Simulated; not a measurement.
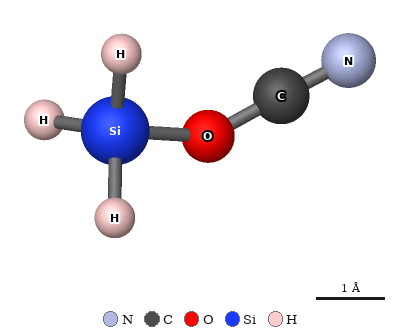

CH3NOSi, before the relaxation. The picture is a ball-and-stick view, seen at a tilt.

The run was meant to prepare an end point of a later path (hydrogen shift) calculation, from a guessed geometry; whether the relaxed structure still is that end point isn't judged here.

Method: RKS PBE0-D4/def2-SVP.

Input file:
```yaml
crystal:
  periodic: [false, false, false]
  atoms:
    - { symbol: "N", position_ang: [2.14451, -1.38811, 1.22997] }
    - { symbol: C, position_ang: [1.14098, -1.02574, 0.81682] }
    - { symbol: O, position_ang: [0.02918, -0.65423, 0.38018] }
    - { symbol: Si, position_ang: [-0.69132, 0.56629, -0.46414] }
    - { symbol: H, position_ang: [-1.19495, -0.10962, -1.6527] }
    - { symbol: H, position_ang: [-1.72529, 1.01612, 0.4577] }
    - { symbol: H, position_ang: [0.29688, 1.59528, -0.76783] }
basis:
  gaussian: { orbitals: def2-SVP }
hamiltonian:
  xc: pbe0
  dispersion: d4
relax:
  f_tol: 0.02
  max_steps: 50
```

Launched with:
```bash
dft run input.yaml --threads 1 --pin off --max-ram 2048MiB --backend cpu --events-out ev --progress --plain --runs-dir out
```

> Where does the relaxation end?

The atom that moves furthest after the best rigid fit is O3 (0.56 Å). By element the largest moves are O 0.56 Å, N 0.49 Å, H 0.37 Å, Si 0.07 Å, C 0.03 Å. Some distances before and after: O3–Si4 1.650 → 1.719 Å, Si4–H5 1.457 → 1.486 Å, C2–O3 1.251 → 1.278 Å, Si4–H6 1.456 → 1.481 Å. Bond angles that change, for instance: C2–O3–Si4 141.9° → 126.2°, O3–Si4–H5 103.0° → 108.2°, H5–Si4–H6 114.5° → 112.4°. Among other motions, groups turn about O3–Si4 by about 55°. Over 14 accepted moves (16 points after the start) the energy falls by 0.182 eV. Largest force component: 2 eV/Å at the start, 0.011 eV/Å at the end. The line search rejected the trial steps at points 7, 9 of the run, counted from 0. The forces were under the threshold at step 14 (counted from 0), but the run went on from there. Cost: 41 s on 1 thread of Arm Neoverse V2, on a shared host, peak memory 0.16 GiB.

The structure at the end:

```xyz
7

N     2.1251   -1.5941    0.7898
C     1.1199   -1.0122    0.8141
O     0.0095   -0.3808    0.8659
Si   -0.6769    0.5685   -0.3915
H    -0.9017   -0.3126   -1.5672
H    -1.9441    1.0601    0.1971
H     0.2682    1.6710   -0.7082
```

The end point in the same view:

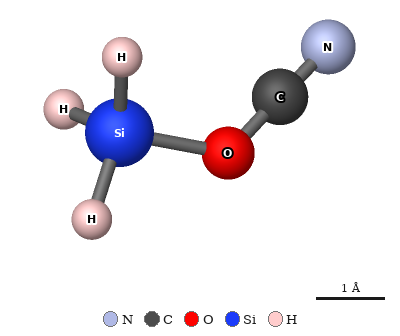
